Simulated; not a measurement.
**Na on Cu(111): change of the work function**

How does one ordered layer of Na (fcc site) change the work function of Cu(111), and what dipole does each adsorbate carry?

Calculated with an electronic-structure code; plane-wave DFT, PBE, built-in PAW.

## (1) Set-up

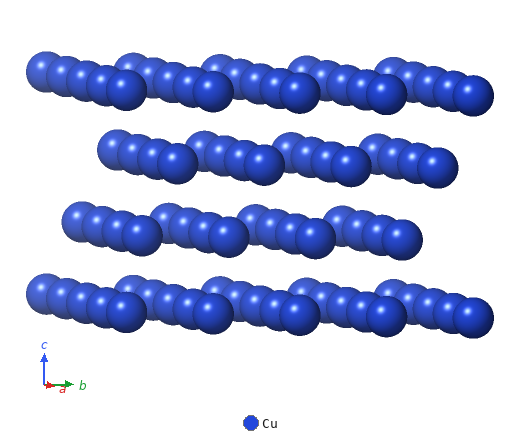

The cell as given, from the side, with the c axis up (copper blue). 4×4×1 cells are drawn. Some periodic images of atoms are drawn too.

The cell holds 4 atoms: 4 Cu. Its edges and angles: a = 2.553 Å, b = 2.553 Å, c = 24.253 Å, α = 90.0°, β = 90.0°, γ = 60.0°. Vacuum lies along c.

## (2) The clean slab

The bare slab comes first, as the zero from which every change is counted. The two lowest layers are held at bulk places and the upper ones relax. The dipole correction removes the false field that a one-sided slab makes across the periodic vacuum, so each face gets a flat vacuum level of its own.

Input file input.yaml:

```yaml
crystal:
  lattice:
    - [2.5526554801, 0.0, 0.0]
    - [1.27632774, 2.2106644929, 0.0]
    - [0.0, 0.0, 24.2527034153]
  atoms:
    - { symbol: Cu, position: [0.0, 0.0, 0.3710926508] }
    - { symbol: Cu, position: [0.3333333333, 0.3333333333, 0.4570308836] }
    - { symbol: Cu, position: [0.6666666667, 0.6666666667, 0.5429691164] }
    - { symbol: Cu, position: [0.0, 0.0, 0.6289073492] }
kpoints:
  mp_grid: { grid: [12, 12, 1] }
hamiltonian:
  xc: pbe
scf:
  occupations: { method: fermi_dirac, width: 0.1 }
  convergence: { dr2_threshold: 1.0e-08 }
efield:
  axis: 3
  dipole_correction: true
  ramp_position: 0.97
  ramp_width: 0.06
relax:
  f_tol: 0.02
  max_steps: 60
  constraints: [{ sites: [0, 1] }]
output:
  write_potential: true
  write_density: true
  volumetric_format: npy
```

Run with:

```console
> dft run input.yaml --threads 4 --pin off --max-ram 6144MiB --backend cpu --events-out ev --progress --plain --runs-dir out
```

Numbers of over 12 decimals in the logs are rounded to 6 here.

Output:

```text
Engine: dft, x86_64-unknown-linux-gnu
Pseudopotentials: kind: paw
Pseudopotential: Cu, paw, valence charge 19, recommended cutoff 420 eV (normal), Cu.paw
Functional definition: PBE
  parameter kappa = 0.804
  parameter beta = 0.066725
  exchange = pbe_x(kappa = kappa, mu = beta*pi^2/3)
  correlation = pbe_c(beta = beta)
Crystal: 4 atoms, lattice volume = 136.860 Å³
Basis set: ecut = 420 eV, 2739 PW (Γ), exchange–correlation on 36×36×360 points (8 copies of the dense FFT grid, shifted against one another)
Bands: 46, of which v1, the nominal top of the filled ones, is band 38 counted from 1 (37 counted from 0)
Symmetry: 6 space group operations
k-points: 19 of 144 (time reversal used)
Non-local potential: Cu, projectors of the file, l = 0: 3, l = 1: 2, l = 2: 3, l = 3: 1
PAW form: soft (Blöchl's): semilocal exchange-correlation on the pseudo side does not see the compensation charge
PAW one-centre angular grid: Cu, 590 points (default); XC on 64 Gauss nodes
Initial density: superposition of atomic densities (neutral atoms: chi_scale 0, normalization atom), corrected by the library's trained network
Initial wavefunctions: pseudopotential atomic-orbital guess
Functional: x = pbe(κ = 0.804, μ = 0.219515), c = pbe(β = 0.066725)
SCF iter   1: F=—  HF=-26499.782585 eV  |F-HF|=—  |Δ(HF+E_count)|=         —  Δρ=1.47e-3  dr2=6.66e-3  ethr=1.77e-3  p=0.000 e·Å  D=4.81e-13 V/Å  ΔV_dip=-0.00 eV  dr2_dipole=2.85e-8  V_vac-E_F(+/−)=4.73/4.73 eV  ⟨swp⟩=8.5  Hψ=3842  notcnv=0  defer=14
efield: sawtooth ramp at fractional position 0.9700 (set: `efield.ramp_position`, or a place that a band, a saddle search or an elastic batch's reference lends), width 0.0600; the density the first Hamiltonian is built on has a dipole p = 0.000 e·Å; the dipole correction subtracts the counter field D = 4.81e-13 V/Å, which shifts the + side's vacuum level by -0.00 eV against the − side's; the planar-averaged density in the ramp window peaks in size at 4.1e-5 e/Å³
preconditioner: auto → LDOS  [insulator: Δε(μ)=0.354 eV  Ē_g=8.430 eV  σ=0.100 eV  W_gap=0.62  n_scr=18 (ndim 8)  ℏωp=21.1 eV  f_vac=0.614  D(μ)=1.13/eV (n_scr^D=8)  ε∞_Penn≈7.2  β→1.0]
SCF iter   2: F=—  HF=-26499.789740 eV  |F-HF|=—  |Δ(HF+E_count)|=   7.16e-3  Δρ=2.64e-3  dr2=1.12e-2  ethr=8.77e-6  p=0.000 e·Å  D=7.48e-6 V/Å  ΔV_dip=-0.00 eV  dr2_dipole=6.74e-8  V_vac-E_F(+/−)=4.82/4.82 eV  ⟨swp⟩=2.9  Hψ=2151  notcnv=0  defer=27
SCF iter   3: F=—  HF=-26499.788177 eV  |F-HF|=—  |Δ(HF+E_count)|=   1.56e-3  Δρ=2.15e-3  dr2=3.58e-3  ethr=8.77e-6  p=-0.000 e·Å  D=-6.61e-6 V/Å  ΔV_dip=0.00 eV  dr2_dipole=3.90e-9  V_vac-E_F(+/−)=4.78/4.78 eV  ⟨swp⟩=2.0  Hψ=1532  notcnv=0  defer=27
SCF iter   4: F=—  HF=-26499.787359 eV  |F-HF|=—  |Δ(HF+E_count)|=   8.18e-4  Δρ=2.43e-4  dr2=1.31e-4  ethr=4.72e-6  p=-0.000 e·Å  D=-1.37e-6 V/Å  ΔV_dip=0.00 eV  dr2_dipole=1.43e-9  V_vac-E_F(+/−)=4.77/4.77 eV  ⟨swp⟩=2.0  Hψ=1282  notcnv=0  defer=27
SCF iter   5: F=—  HF=-26499.787342 eV  |F-HF|=—  |Δ(HF+E_count)|=   1.72e-5  Δρ=1.75e-4  dr2=3.18e-5  ethr=1.73e-7  p=-0.000 e·Å  D=-8.26e-8 V/Å  ΔV_dip=0.00 eV  dr2_dipole=1.56e-13  V_vac-E_F(+/−)=4.78/4.78 eV  ⟨swp⟩=2.1  Hψ=1339  notcnv=0  defer=27
SCF iter   6: F=—  HF=-26499.787340 eV  |F-HF|=—  |Δ(HF+E_count)|=   2.27e-6  Δρ=1.60e-4  dr2=2.49e-5  ethr=4.18e-8  p=0.000 e·Å  D=1.11e-7 V/Å  ΔV_dip=-0.00 eV  dr2_dipole=1.48e-12  V_vac-E_F(+/−)=4.78/4.78 eV  ⟨swp⟩=2.3  Hψ=1425  notcnv=0  defer=27
SCF iter   7: F=—  HF=-26499.787337 eV  |F-HF|=—  |Δ(HF+E_count)|=   2.18e-6  Δρ=5.82e-5  dr2=3.29e-6  ethr=3.27e-8  p=0.000 e·Å  D=5.48e-8 V/Å  ΔV_dip=-0.00 eV  dr2_dipole=4.23e-12  V_vac-E_F(+/−)=4.78/4.78 eV  ⟨swp⟩=2.3  Hψ=1116  notcnv=0  defer=27
SCF iter   8: F=—  HF=-26499.787328 eV  |F-HF|=—  |Δ(HF+E_count)|=   9.08e-6  Δρ=1.25e-5  dr2=1.96e-7  ethr=4.33e-9  p=-0.000 e·Å  D=-6.00e-9 V/Å  ΔV_dip=0.00 eV  dr2_dipole=1.63e-13  V_vac-E_F(+/−)=4.78/4.78 eV  ⟨swp⟩=2.1  Hψ=1233  notcnv=0  defer=27
SCF iter   9: F=-26499.787329 eV  HF=-26499.787329 eV  |F-HF|=4.49e-9  |Δ(HF+E_count)|=   1.91e-7  Δρ=2.15e-6  dr2=4.95e-9  ethr=1.32e-11  p=0.000 e·Å  D=1.07e-7 V/Å  ΔV_dip=-0.00 eV  dr2_dipole=1.44e-12  V_vac-E_F(+/−)=4.79/4.79 eV  ⟨swp⟩=8.4  Hψ=6821  notcnv=0
SCF 1 converged in 9 iterations: F = -26499.787329 eV  dr2 = 4.95e-9
  greatest PAW one-centre occupation: 1.000 electrons in one spin orbital (limit 2), on the Cu atom at site 3 (counted from 0), in its partial waves of l = 0
relax step   1: F+E_penalty+E_count = -26499.78732861 eV  Δ(F+E_penalty+E_count) = +0.000e0 eV  max|allowed force component| = 1.263e-2 eV/Å  Δτ_max = 0.0000 Å  (9 SCF iters, accepted)
NSCF: frozen V_eff on 19 k-points
the band table was solved once a step of the walk had ended and its energy, with any forces and stress, was formed, with the checks that follow a solve (4566 applications of the Hamiltonian). They found nothing against the state; the energy, forces and stress were not computed again (output.eigenvalues in the input reference)
WARN: The input density's exchange-correlation potential varies sharply where the density is thin. Do not read a vacuum level from v_tot or v_xc, or from such a field of the output density. On a cell that repeats whose density bears no net charge and no dipole along the vacuum's axis use v_es (v_loc + v_h of the components); under efield.dipole_correction with no amplitude use v_es + v_field, which holds any external [...]
SCF converged after 9 iterations
Free energy (F): -26499.787329 eV
Harris-Foulkes:  -26499.787329 eV  (|F-HF|=4.49e-9)
Internal energy: -26499.748950 eV  (E = F + TS)
E sigma→0 (E₀):  -26499.768139 eV
Entropy (-TS):   -0.038378 eV (-9.595 meV/atom)
Fermi energy:    2.702448 eV
Dipole field:    D = -0.000002 V/Å  (p = -0.000001 e·Å, saw-weighted, corrected)
Work function:   Φ+ = 4.7859 eV   Φ− = 4.7858 eV
Levels:          The Fermi level and band energies are counted from a zero that moves with the ramp; work functions are not
--- Per-component energies (eV) ---
  E_band       = -2495.104464
  E_kinetic    = 1198.592199
  E_local      = -181627.940410  (includes V_loc(G=0)·N_el)
  E_nonlocal   = 1563.718168
  E_hartree    = 89322.477322
  E_xc         = -355.976177
  E_vxc        = -459.154353  (∫ρ·V_xc dr)
  E_paw        = -6655.772122  (= ΣΔE_a)
  E_vpaw       = -1815.295397  (= ΣTr[D̂ρ^β])
  E_aug_tail   = 0.001085  (compensation charges beyond the density's cutoff)
  E_efield     = 0.000000  (sawtooth field / dipole correction)
  E_vefield    = 0.000000  (∫n·V_field dr)
  E_ewald      = 70055.150985
  E_smearing   = -0.038378  (= −TS)
  E_closure    = -0.000000  (closes the sum)
  Σ components = -26499.787329   (vs F -26499.787329, Δ=0.00e0)
--- Forces (eV/Å), atoms counted from 1 ---
  atom   1  Cu     0.00000000     0.00000000     0.01262897
  atom   2  Cu     0.00000000     0.00000000     0.00864294
  atom   3  Cu    -0.00000000     0.00000000    -0.00864301
  atom   4  Cu    -0.00000000    -0.00000000    -0.01263046
  max |Σ_I F_I| component: 1.56e-6 eV/Å
--- Band table (eV; the first three rows and the last of 19) ---
  k-point 0: bands = [... 34 lower, 0.7015, 0.9883, 0.9883, 1.1278, 1.1278, 1.4792, 2.4508, 6.9317, ... 4 higher]
  k-point 1: bands = [... 34 lower, 0.7069, 0.7722, 0.9591, 0.9858, 1.1309, 1.9111, 3.0010, 7.1104, ... 4 higher]
  k-point 2: bands = [... 34 lower, 0.6428, 0.7099, 0.9780, 1.1384, 1.2113, 2.6414, 4.1277, 7.6456, ... 4 higher]
  k-point 18: bands = [... 34 lower, 1.0442, 1.0505, 6.1270, 6.3749, 6.3749, 7.1516, 7.1516, 7.9011, ... 4 higher]
--- Relaxed structure (1 steps of the walk, 1 accepted, 0 SCFs on fresh bases) ---
  F+E_penalty+E_count = -26499.78732861 eV   max|allowed force component| = 1.263e-2 eV/Å
  atoms:
    - { symbol: Cu, position: [0.0, 0.0, 0.3710926508] }
    - { symbol: Cu, position: [0.333333, 0.333333, 0.4570308836] }
    - { symbol: Cu, position: [0.666667, 0.666667, 0.5429691164] }
    - { symbol: Cu, position: [0.0, 0.0, 0.6289073492] }
```

Wall time 5.7 s (4 threads of Intel Xeon at 2.70GHz, shared host); peak memory 0.51 GiB; 19 s of CPU time.

Hardly anything moved in the relaxation; the energy changed by under 0.2 meV an atom.

Numbers from this step:

```yaml
energy_at_zero_smearing: -26499.7681 eV
work_function_upper_face: 4.786 eV
dipole_along_the_normal: -1.40e-6 e·Å
```

Running mean over 2.084 Å of the planar mean; the ramp of the sawtooth is left out. The electron's electrostatic potential energy less the Fermi level by z:

| z (Å) | electron's electrostatic potential energy less the Fermi level (eV) |
| --- | --- |
| 3 | 4.79 |
| 4 | 4.79 |
| 5 | 4.78 |
| 6 | 4.73 |
| 7 | 4.11 |
| 8 | -2.75 |
| 9 | -8.54 |
| 10 | -8.78 |
| 11 | -8.83 |
| 12 | -8.81 |
| 13 | -8.82 |
| 14 | -8.79 |
| 15 | -8.69 |
| 16 | -5.25 |
| 17 | 3.41 |
| 18 | 4.68 |
| 19 | 4.78 |
| 20 | 4.79 |
| 21 | 4.79 |

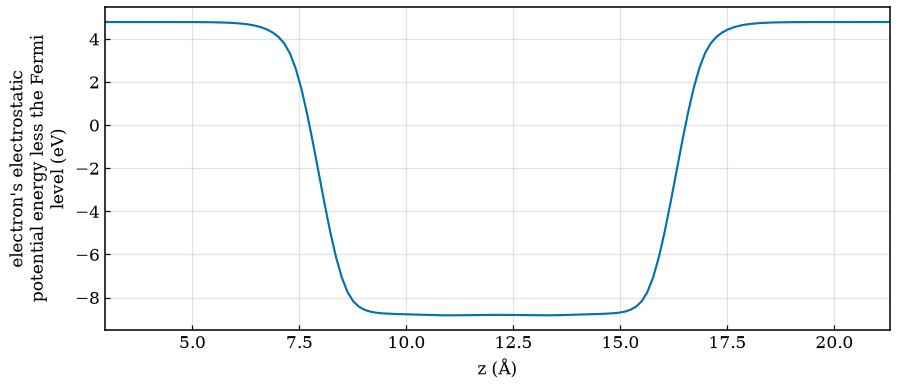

Electron's electrostatic potential energy less the Fermi level against z.

The work function of the upper face is 4.79 eV.

(Continued in part 2 of 3.)

[Logs are printed without paths, hosts, clocks, repeated set-up lines and the standing remarks that a program may print on its own settings, such as how far it seeks lower states.]

[Hosts, paths, dates, database ids (printed as entryN), source tags and the programs' standing remarks are cut or masked in the printed files.]

[Maps of the electrostatic potential energy from the program leave out the sawtooth potential of an applied field or a dipole correction, so their vacuum need not be flat; planar profiles and work functions include it.]
